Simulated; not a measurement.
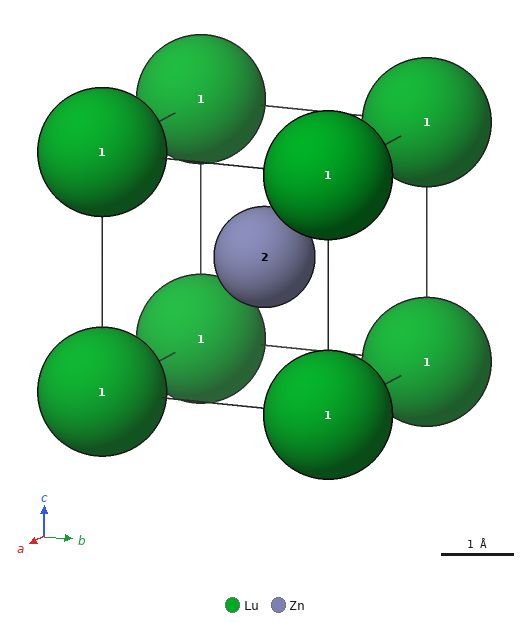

Figure 1. The input geometry (spheres-only view of the cell of the calculation, seen slightly off an axis; atoms are numbered from 1 in the order of the input). An atom can appear more than once, as a periodic image.

**Single-point calculation, with input and output: LuZn**

LuZn (Pm-3m, 2 atoms in the cell), computed with DFT r2SCAN, spin-orbit coupling, plane waves, PAW.

It belongs to a series of runs on one base structure; here: volume × 0.96, atoms carried along. Figures and captions count atoms from 1; the log counts them from 0 in places.

## Input file
```yaml
crystal:
  lattice:
    - [3.4438158486, 0.0, 0.0]
    - [0.0, 3.4438158486, 0.0]
    - [0.0, 0.0, 3.4438158486]
  atoms:
    - { symbol: Lu, position: [0.0, 0.0, 0.0] }
    - { symbol: Zn, position: [0.5, 0.5, 0.5] }
basis:
  ecutwfc: 500
  ecutrho_ratio: 4
kpoints:
  mp_grid: { grid: [6, 6, 6] }
hamiltonian:
  xc: r2scan
scf:
  occupations: { method: gaussian, width: 0.05 }
output:
  forces: true
  stress: true
  eigenvalues: true
  populations: true
  hubbard: { sites: [{ species: Lu, l: f }] }
  topological_invariants: true
magnetization:
  noncollinear: true
  spin_orbit: true
```

Machine: 4 threads of Arm Neoverse V2, 24 GiB of memory available, shared host.

Launched with:
```bash
dft run input.yaml --threads 4 --pin off --max-ram 9216MiB --backend cpu --events-out ev --progress --plain --runs-dir out
```

## Log
```
Lu: projections on atomic orbitals take those of the free atom [Kr 4d10] 4f14 5s2 5p6 5d1 6s2, of charge +0.00 (hamiltonian.pseudopotentials.projection_atoms); the dataset's partial waves leave at most 6.8e-7 of an orbital's norm unspanned inside its sphere
band count auto-derived: 56 (N_el = 37.0; filled up to band 37; 46 without output.topological_invariants, output.pair_interaction, output.eigenstates.de_dk, output.active_space.bands or, under a hybrid functional, output.transmission)
Engine: dft, aarch64-unknown-linux-gnu
Pseudopotentials: kind: paw_fr
Pseudopotential: Lu, paw_fr, valence charge 25, recommended cutoff 500 eV (meta_gga), Lu.paw#standard-fr
Pseudopotential: Zn, paw_fr, valence charge 12, recommended cutoff 500 eV (meta_gga), Zn.paw#standard-fr
Functional definition: r2SCAN
  parameter k0 = 0.174
  parameter k1 = 0.065
  parameter a1 = 4.9479
  exchange = r2scan_x(k0 = k0, k1 = k1, a1 = a1)
  correlation = r2scan_c
non-collinear run that drives no moment, with spin-orbit: no starting moment large enough to seed its density (crystal.atoms[].spin), no starting occupations that ask for one, no magnetisation constraint and no magnetic field, so the semilocal B_xc is pinned to zero
Crystal: 2 atoms, lattice volume = 40.843 Å³
Basis set: ecut = 500 eV, 1021 PW (Γ), exchange–correlation on 108×108×108 points (64 copies of the dense FFT grid, shifted against one another)
Bands: 56, of which v1, the nominal top of the filled ones, is band 37 counted from 1 (36 counted from 0)
Symmetry: 48 space group operations + 48 with time reversal
Magnetic group: BNS 221.93 (UNI 1595), of the structure as read, at distance tolerance 3.4e-5 Å
k-points: 20 of 216
Projection manifold: j_resolved (fully-relativistic pseudo-atomic orbitals)
Non-local potential: Lu, projectors of the file, l = 0: 3, l = 1: 4, l = 2: 4, l = 3: 6
Non-local potential: Zn, projectors of the file, l = 0: 2, l = 1: 4, l = 2: 6, l = 3: 2
PAW form: soft (Blöchl's): semilocal exchange-correlation on the pseudo side does not see the compensation charge
PAW frozen core: Lu, regenerated for the run's functional (the file was generated under x = pbe(κ = 0.804, μ = 0.2195149727645171), c = pbe(β = 0.06672455060314922))
PAW frozen core: Zn, regenerated for the run's functional (the file was generated under x = pbe(κ = 0.804, μ = 0.2195149727645171), c = pbe(β = 0.06672455060314922))
PAW one-centre angular grid: Lu, 974 points (default); XC on 224 Gauss nodes
PAW one-centre angular grid: Zn, 590 points (default); XC on 297 of its mesh's 2673 points in the sphere
Initial density: superposition of atomic densities (chi_scale 0.1, normalization cell, long waves kept (reshape's long-wave potential 0.00 eV rms))
Initial wavefunctions: pseudopotential atomic-orbital guess
Functional: x = r2scan, c = r2scan; τ floored in thin density (d = 2e-4 eV/Å³)
SCF iter   1: F=—  HF=-18043.559404 eV  |F-HF|=—  |Δ(HF+E_count)|=         —  Δρ=8.14e-2  dr2=2.28e0  dr2_τ=8.10e-3  dr2_m=0.00e0 (ungated)  ethr=3.10e-3  |M|=0.00e0 ∫|m|=0.00e0 μB  |m|>n=0.0e0 m-floor=0.0e0 τ_xc=0.0e0  β_m=0.30  ⟨swp⟩=8.2  Hψ=3571  notcnv=0  defer=44
preconditioner: auto → Kerker (q_TF=auto, 2.684 Å⁻¹)  [metal: Δε(μ)=0.008 eV  Ē_g=16.307 eV  σ=0.050 eV  W_gap=0.09  n_scr=18 (ndim 8)  ℏωp=34.4 eV  f_vac=0.000  D(μ)=3.45/eV (n_scr^D=32)]
spin=Noncollinear: Kerker preconditioning applied to the charge; magnetization (m_x, m_y, m_z) channels mix plain (no charge-response kernel on spin).
SCF iter   2: F=—  HF=-18043.183582 eV  |F-HF|=—  |Δ(HF+E_count)|=   3.76e-1  Δρ=3.04e-2  dr2=4.09e-1  dr2_τ=2.55e-3  dr2_m=0.00e0 (ungated)  ethr=3.10e-3  |M|=0.00e0 ∫|m|=0.00e0 μB  |m|>n=0.0e0 m-floor=0.0e0 τ_xc=0.0e0  β_m=0.35  ⟨swp⟩=2.8  Hψ=1052  notcnv=0  defer=244
SCF iter   3: F=—  HF=-18043.125545 eV  |F-HF|=—  |Δ(HF+E_count)|=   5.80e-2  Δρ=2.04e-2  dr2=1.85e-1  dr2_τ=5.44e-4  dr2_m=0.00e0 (ungated)  ethr=1.10e-3  |M|=0.00e0 ∫|m|=0.00e0 μB  |m|>n=0.0e0 m-floor=0.0e0 τ_xc=0.0e0  β_m=0.52  ⟨swp⟩=1.8  Hψ=706  notcnv=0  defer=246
SCF iter   4: F=—  HF=-18043.097412 eV  |F-HF|=—  |Δ(HF+E_count)|=   2.81e-2  Δρ=7.74e-3  dr2=1.04e-2  dr2_τ=6.88e-5  dr2_m=0.00e0 (ungated)  ethr=5.00e-4  |M|=0.00e0 ∫|m|=0.00e0 μB  |m|>n=0.0e0 m-floor=0.0e0 τ_xc=0.0e0  β_m=0.76  ⟨swp⟩=2.7  Hψ=845  notcnv=0  defer=246
SCF iter   5: F=—  HF=-18043.114750 eV  |F-HF|=—  |Δ(HF+E_count)|=   1.73e-2  Δρ=5.37e-3  dr2=5.15e-3  dr2_τ=4.41e-5  dr2_m=0.00e0 (ungated)  ethr=2.82e-5  |M|=0.00e0 ∫|m|=0.00e0 μB  |m|>n=0.0e0 m-floor=0.0e0 τ_xc=0.0e0  β_m=0.76  ⟨swp⟩=2.6  Hψ=1116  notcnv=0  defer=240
SCF iter   6: F=—  HF=-18043.110267 eV  |F-HF|=—  |Δ(HF+E_count)|=   4.48e-3  Δρ=1.21e-3  dr2=6.91e-4  dr2_τ=2.42e-5  dr2_m=0.00e0 (ungated)  ethr=1.39e-5  |M|=0.00e0 ∫|m|=0.00e0 μB  |m|>n=0.0e0 m-floor=0.0e0 τ_xc=0.0e0  β_m=0.67  ⟨swp⟩=3.2  Hψ=1057  notcnv=0  defer=240
SCF iter   7: F=—  HF=-18043.110121 eV  |F-HF|=—  |Δ(HF+E_count)|=   1.46e-4  Δρ=5.89e-4  dr2=1.88e-4  dr2_τ=2.99e-7  dr2_m=0.00e0 (ungated)  ethr=1.87e-6  |M|=0.00e0 ∫|m|=0.00e0 μB  |m|>n=0.0e0 m-floor=0.0e0 τ_xc=0.0e0  β_m=0.84  ⟨swp⟩=2.5  Hψ=1021  notcnv=0  defer=240
SCF iter   8: F=—  HF=-18043.110193 eV  |F-HF|=—  |Δ(HF+E_count)|=   7.18e-5  Δρ=1.59e-4  dr2=6.84e-6  dr2_τ=2.19e-8  dr2_m=0.00e0 (ungated)  ethr=5.08e-7  |M|=0.00e0 ∫|m|=0.00e0 μB  |m|>n=0.0e0 m-floor=0.0e0 τ_xc=0.0e0  β_m=0.92  ⟨swp⟩=2.0  Hψ=741  notcnv=0  defer=240
SCF iter   9: F=—  HF=-18043.110192 eV  |F-HF|=—  |Δ(HF+E_count)|=   1.65e-6  Δρ=7.92e-5  dr2=1.46e-6  dr2_τ=8.61e-9  dr2_m=0.00e0 (ungated)  ethr=1.85e-8  |M|=0.00e0 ∫|m|=0.00e0 μB  |m|>n=0.0e0 m-floor=0.0e0 τ_xc=0.0e0  β_m=0.96  ⟨swp⟩=2.7  Hψ=914  notcnv=0  defer=240
SCF iter  10: F=-18043.110191 eV  HF=-18043.110191 eV  |F-HF|=1.17e-8  |Δ(HF+E_count)|=   4.88e-7  Δρ=9.62e-6  dr2=2.45e-8  dr2_τ=1.72e-9  dr2_m=0.00e0 (ungated)  ethr=2.70e-10  |M|=0.00e0 ∫|m|=0.00e0 μB  |m|>n=0.0e0 m-floor=0.0e0 τ_xc=0.0e0  ⟨swp⟩=11.7  Hψ=4081  notcnv=0
Converged-ψ floor refinement (derivative, response, wavefunction or occupation consumer): ⟨swp⟩=7.2  Hψ=4734  notcnv=0
SCF 1 converged in 10 iterations: F = -18043.110191 eV  dr2 = 2.45e-8
  greatest PAW one-centre occupation: 0.996 electrons in one spin orbital (limit 2), on the Lu atom at site 0 (counted from 0), in its partial waves of l = 0
```

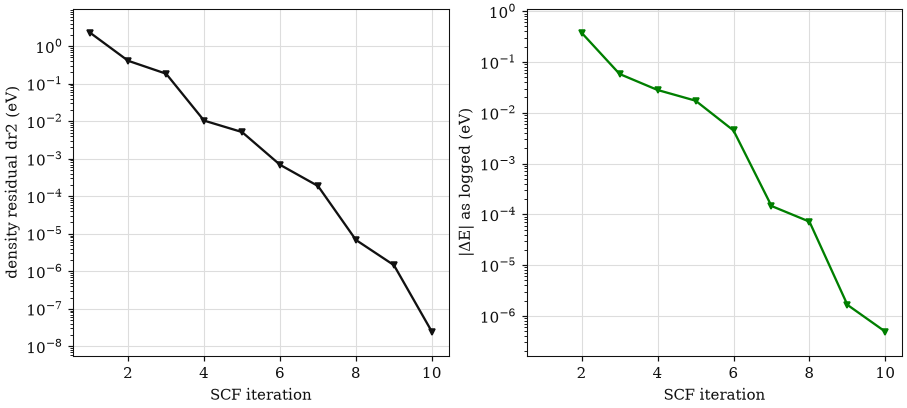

Figure 2. Convergence of the self-consistent field: density residual dr2 and size of the energy change against the SCF iteration. The residual falls at every step.

```
SCF converged after 10 iterations
Magnetization: |M| = 0.0000 μB,  M = (+0.0000, +0.0000, +0.0000) μB
Absolute magnetization: 0.0000 μB (∫|m|)
  site 0: m = (+0.0000, +0.0000, +0.0000) μB, |m| = 0.0000 μB  (R = 1.23 Å)
  site 1: m = (+0.0000, +0.0000, +0.0000) μB, |m| = 0.0000 μB  (R = 1.23 Å)
Free energy (F): -18043.110191 eV
Harris-Foulkes:  -18043.110191 eV  (|F-HF|=1.17e-8)
Internal energy: -18043.107043 eV  (E = F + TS)
E sigma→0 (E₀):  -18043.108617 eV
Entropy (-TS):   -0.003148 eV (-1.574 meV/atom)
Fermi energy:    13.928703 eV
--- Per-component energies (eV) ---
  E_band       = 69.015588
  E_kinetic    = 551.432872
  E_local      = -8037.785359  (includes V_loc(G=0)·N_el)
  E_nonlocal   = 1179.045641
  E_hartree    = 3370.901675
  E_xc         = -340.083296
  E_vxc        = -348.475629  (∫ρ·V_xc dr)
  E_paw        = -9199.622257  (= ΣΔE_a)
  E_vpaw       = -36.333821  (= ΣTr[D̂ρ^β])
  E_aug_tail   = -0.000049  (compensation charges beyond the density's cutoff)
  E_vtau       = 19.333731  (kinetic-family band-sum trace: ∫τ·v_τ [+ j·A + Jᵃ·Aᵃ] dr)
  E_ewald      = -5567.498631
  E_core_change = 0.502361  (= ΣΔE_core)
  E_smearing   = -0.003148  (= −TS)
  E_closure    = -0.000000  (closes the sum)
  Σ components = -18043.110191   (vs F -18043.110191, Δ=0.00e0)
--- Forces (eV/Å), atoms counted from 1 ---
  atom   1  Lu     0.00000000    -0.00000000     0.00000000
  atom   2  Zn    -0.00000000     0.00000000    -0.00000000
  max |Σ_I F_I| component: 1.68e-28 eV/Å
--- Stress (GPa, compression-positive) ---
        0.914318      -0.000000       0.000000
       -0.000000       0.914318      -0.000000
       -0.000000       0.000000       0.914318
  P = ⅓ Tr σ = 0.9143 GPa (9.143 kbar)
--- Band table (eV; the first three rows and the last of 20) ---
  k-point 0: bands = ["-44.0167", "-44.0167", "-18.9889", "-18.9889", "-12.0925", "-12.0925", "-12.0925", "-12.0925", "5.4332", "5.4332", "6.2528", "6.2528", "6.2528", "6.2528", "6.6563", "6.6563", "6.6563", "6.6563", "6.7809", "6.7809", "7.9741", "7.9741", "7.9741", "7.9741", "7.9801", "7.9801", "9.4957", "9.4957", "9.4957", "9.4957", "9.5004", "9.5004", "9.5151", "9.5151", "14.1219", "14.1219", "14.1219", "14.1219", "18.6836", "18.6836", "19.2608", "19.2608", "19.2608", "19.2608", "19.3606", "19.3606", "19.3606", "19.3606", "19.6158", "19.6158", "23.8964", "23.8964", "27.5976", "27.5976", "27.5976", "27.5976"]
  k-point 1: bands = ["-44.0140", "-44.0140", "-19.0009", "-19.0009", "-12.1528", "-12.1528", "-12.0844", "-12.0844", "5.8976", "5.8976", "6.2669", "6.2669", "6.2997", "6.2997", "6.6575", "6.6575", "6.6616", "6.6616", "6.7706", "6.7706", "7.9738", "7.9738", "7.9810", "7.9810", "7.9858", "7.9858", "9.4926", "9.4926", "9.5009", "9.5009", "9.5048", "9.5048", "9.5183", "9.5183", "13.6960", "13.6960", "14.2423", "14.2423", "17.2822", "17.2822", "17.5745", "17.5745", "18.3770", "18.3770", "19.4175", "19.4175", "21.1357", "21.1357", "21.5553", "21.5553", "25.1442", "25.1442", "25.5543", "25.5543", "28.9111", "28.9111"]
  k-point 2: bands = ["-44.0084", "-44.0084", "-19.0253", "-19.0253", "-12.2691", "-12.2691", "-12.0682", "-12.0682", "6.2935", "6.2935", "6.3413", "6.3413", "6.6451", "6.6451", "6.6580", "6.6580", "6.7543", "6.7543", "7.2852", "7.2852", "7.9796", "7.9796", "7.9947", "7.9947", "7.9974", "7.9974", "9.4868", "9.4868", "9.5072", "9.5072", "9.5165", "9.5165", "9.5303", "9.5303", "11.7466", "11.7466", "14.5154", "14.5154", "16.1147", "16.1147", "16.3061", "16.3061", "19.2269", "19.2269", "19.4951", "19.4951", "23.3359", "23.3359", "23.4716", "23.4716", "23.8077", "23.8077", "25.6012", "25.6012", "28.5781", "28.5781"]
  k-point 19: bands = ["-43.9841", "-43.9841", "-19.1173", "-19.1173", "-12.3542", "-12.3542", "-12.3542", "-12.3542", "6.3599", "6.3599", "6.3599", "6.3599", "6.5887", "6.5887", "6.8689", "6.8689", "6.8689", "6.8689", "7.9639", "7.9639", "7.9800", "7.9800", "7.9800", "7.9800", "9.4608", "9.4608", "9.4926", "9.4926", "9.5212", "9.5212", "9.5212", "9.5212", "11.7191", "11.7191", "11.7191", "11.7191", "11.7346", "11.7346", "14.0796", "14.0796", "18.4678", "18.4678", "19.7583", "19.7583", "19.7583", "19.7583", "21.1393", "21.1393", "21.1393", "21.1393", "23.4654", "23.4654", "25.4815", "25.4815", "25.4815", "25.4815"]
--- Löwdin populations: 2 sites ---
  site symbol       q [e]
     0     Lu     25.5244
     1     Zn     10.9377
  spilling = 0.014535 (of n_electrons = 37.000000)
--- Occupation matrices: 1 shell (Löwdin-built; ε = 2.00e-2, provisional) ---
  Lu0 f_4F: site group Oh (m-3m)
  Lu0 f_4F spinor Tr n = 13.9912  λ = 0.999 0.999 0.999 0.999 0.999 0.999 0.999 0.999 1.000 1.000 1.000 1.000 1.000 1.000  [14× z3 0.14 (T1u 0.43) G3/2u(0.57)]
  Tr n, λ and their labels are of the run-group-symmetrised matrices; stabiliser: 96 of 96 elements of G0×{1,Θ} (closed), max defect 1.0e-14 at τ = 4.2e-3
--- Topological invariants of the lowest 37 bands, as many as the electrons (of this functional, at the state reached) ---
  no Z2 indices: the filled and the empty bands touch
  bands 37 and 38 are not found separated in these cells of the mesh, within one of each symmetry-equivalent set of those that the search began with, neighbours on one line: 10
    smallest gap kept 0 eV, known to 1.2e-3 eV, at k = (0.3333, 0.3333, 0.3333) in reciprocal vectors, cells: 10
  smallest direct gap kept (no minimum is searched for): 0 eV, known to 1.2e-3 eV, at k = (0.0000, 0.0000, 0.0000) in reciprocal vectors
  plane       ν
  k1 = 0      –   in a cell that reaches it, or an image of one, bands 37 and 38 touch: smallest gap kept 0 eV, known to 1.2e-3 eV, at k = (0.0000, 0.0000, 0.0000) in reciprocal vectors
  k1 = 1/2    –   in a cell that reaches it, or an image of one, bands 37 and 38 touch: smallest gap kept 0 eV, known to 1.2e-3 eV, at k = (0.0000, 0.0000, 0.3333) in reciprocal vectors
  k2 = 0      –   in a cell that reaches it, or an image of one, bands 37 and 38 touch: smallest gap kept 0 eV, known to 1.2e-3 eV, at k = (0.0000, 0.0000, 0.0000) in reciprocal vectors
  k2 = 1/2    –   in a cell that reaches it, or an image of one, bands 37 and 38 touch: smallest gap kept 0 eV, known to 1.2e-3 eV, at k = (0.0000, 0.0000, 0.3333) in reciprocal vectors
  k3 = 0      –   in a cell that reaches it, or an image of one, bands 37 and 38 touch: smallest gap kept 0 eV, known to 1.2e-3 eV, at k = (0.0000, 0.0000, 0.0000) in reciprocal vectors
  k3 = 1/2    –   in a cell that reaches it, or an image of one, bands 37 and 38 touch: smallest gap kept 0 eV, known to 1.2e-3 eV, at k = (0.0000, 0.0000, 0.3333) in reciprocal vectors
```

## File populations.tsv
```
# site	symbol	l	j	q
# orbitals = lowdin
# n_electrons = 37.000000
# spilling = 0.014535
# projection_atom_Lu: [Kr 4d10] 4f14 5s2 5p6 5d1 6s2
0	Lu	0_5S	0.5	1.982673
0	Lu	0_6S	0.5	0.870478
0	Lu	1_5P	0.5	1.996518
0	Lu	1_5P	1.5	3.988989
0	Lu	2_5D	1.5	1.043759
0	Lu	2_5D	2.5	1.650849
0	Lu	3_4F	2.5	5.997382
0	Lu	3_4F	3.5	7.993796
1	Zn	0_4S	0.5	1.012175
1	Zn	2_3D	1.5	3.971955
1	Zn	2_3D	2.5	5.953620
```

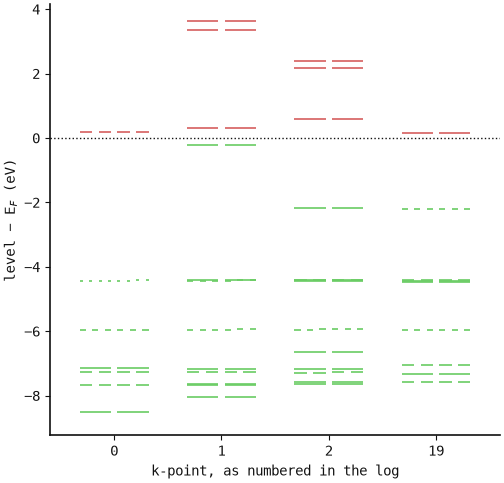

Figure 3. Kohn–Sham levels near the Fermi level (dotted) at the few k-points that the log prints; levels within 0.02 eV of each other stand side by side. The system is metallic on the full mesh.

## Key numbers

- outcome: converged
- space group (tolerance 0.01 Å): Pm-3m (221)
- electrons treated: 37
- free energy: −18043.1102 eV
- Fermi energy: 13.929 eV
- gap on the k-point mesh: none (metallic)
- net moment of the cell: 0.00 μB
- integrated absolute moment: 0.00 μB
- pressure: 0.91 GPa
- largest force (length of the vector): under 0.001 eV/Å
- wall time: 9.9 s (CPU time 36 s)
- peak memory: 0.76 GiB
